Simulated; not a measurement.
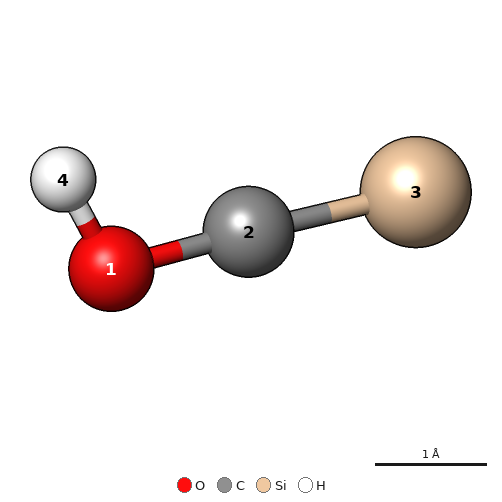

Numbered structure. The species has charge −1 and is a spin singlet. The computed structure is the end point of a PBE0-D4/def2-TZVPD optimisation. No frequency run is at hand to confirm it as a minimum.

Question: What is the geometry at C2?

Answer: C2 has 2 neighbours (O1 at 1.36, Si3 at 1.65 Å); the arrangement is linear.

Question: What is the geometry at O1?

Answer: O1 has 2 neighbours (C2 at 1.36, H4 at 0.96 Å); the arrangement is bent.

The PBE0-D4/def2-TZVPD run behind this (4 atoms in its input) took 12 s of wall time on 2 threads of Arm Neoverse V2. The host was shared, so the time is rough. The program was a development build.
